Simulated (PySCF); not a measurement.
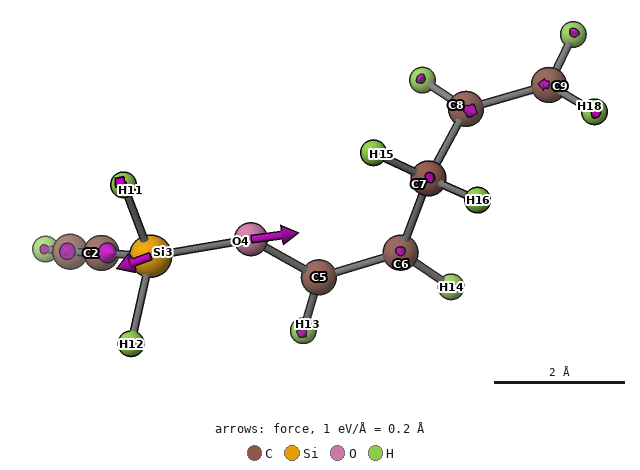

Starting geometry of C7H10OSi with the computed forces as purple arrows. The picture is a ball-and-stick view, seen from a free direction.

The start comes from GFN2-xTB. Its atoms were then displaced at random by about 0.01 Å.

All numbers below come from PBE0-D3(BJ)/def2-SVP geometry optimisation, gas phase (PySCF 2.14.0, density-fitted response routines). 

What follows when this structure is relaxed?

It isn't relaxed: the largest force vector, on the O atom, is 3.82 eV/Å. The final displacements have little in common with the starting forces (cosine between the two patterns 0.03). After 17 geometry steps the energy has fallen by 30.7 kJ/mol. An H atom moves most after the best rigid fit: 0.88 Å. Largest moves by element: H 0.88 Å, C 0.60 Å, O 0.40 Å, Si 0.16 Å. Among the contacts that change: O–Si 1.578 → 1.671 Å, H–Si 1.439 → 1.483 Å, C–Si 1.861 → 1.834 Å, C–H 1.077 → 1.097 Å. Among the angles between lasting bonds that change: Si–O–C 135.2° → 126.6°, O–Si–H 100.4° → 106.0°, H–Si–H 115.9° → 111.3°. The run took 8 min on 1 thread of Arm Neoverse N1 (shared host).
